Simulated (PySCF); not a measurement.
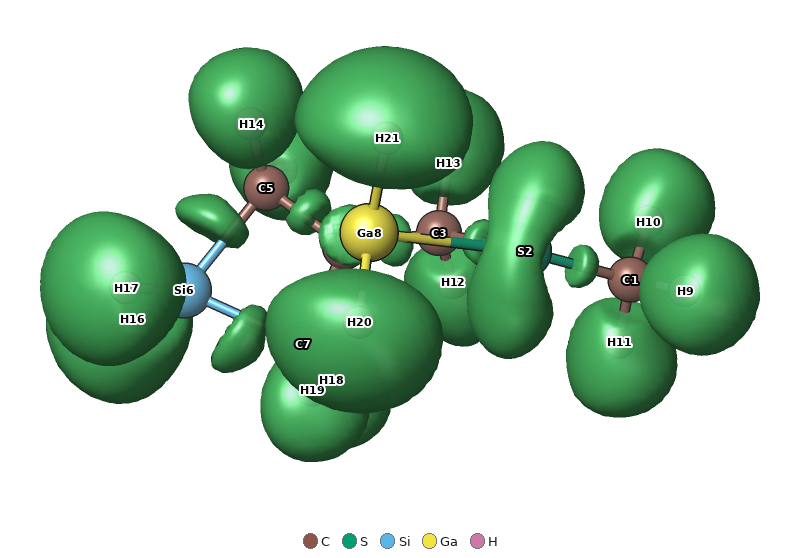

Figure. C₅H₁₃GaSSi. Isosurface of the ELF at 0.85 (green), seen from one side. Core shells and regions of very low density are left out.

Geometry: GFN2-xTB.

Level of theory: PBE0/pcSseg-1, SCF density, gas phase, non-relativistic (PySCF).

```xyz
21

C     3.3165   -1.1815    0.5006
S     2.0980    0.1781    0.3431
C     0.7077   -0.6073   -0.5505
C    -0.5161    0.2520   -0.2490
C    -1.5647    0.2774   -1.3848
Si   -2.9601    0.1841   -0.0891
C    -1.3997   -0.2850    0.9008
Ga    0.2338    2.0573    0.4140
H     4.1748   -0.7712    1.0201
H     3.6007   -1.5182   -0.4911
H     2.8766   -1.9888    1.0772
H     0.6139   -1.6392   -0.2015
H     0.9532   -0.6068   -1.6147
H    -1.5046    1.1526   -2.0361
H    -1.4945   -0.6120   -2.0155
H    -3.9844   -0.8457   -0.2587
H    -3.5393    1.4838    0.2674
H    -1.2717   -1.3568    1.0663
H    -1.2381    0.2218    1.8615
H     0.0156    2.4246    1.9359
H     0.8822    3.1808   -0.4962
```

Identify the bonds, lone pairs and shells in this picture.

Answer. The surface consists of three regions between bonded C–C atoms (shared pairs), two regions between bonded C–S atoms (shared pairs), two regions between bonded C–Si atoms (shared pairs), 13 regions around hydrogen nuclei, one lobe of the valence shell of C pointing towards Ga (polar bonds) and one region wrapped around S (its valence shell). Profiles from the grid: C–C (1.53 Å): the ELF peaks at about 0.95 between the atoms; localised, covalent bonding. C–S (1.83 Å): the ELF peaks at about 0.90 between the atoms, as expected for localised, covalent bonding.

The PBE0/pcSseg-1 NMR shielding run behind this (21 atoms in its input) took 1.8 min (wall time) on one thread of Arm Neoverse N1, with a peak memory of 1.2 GiB. The host was shared with other jobs.
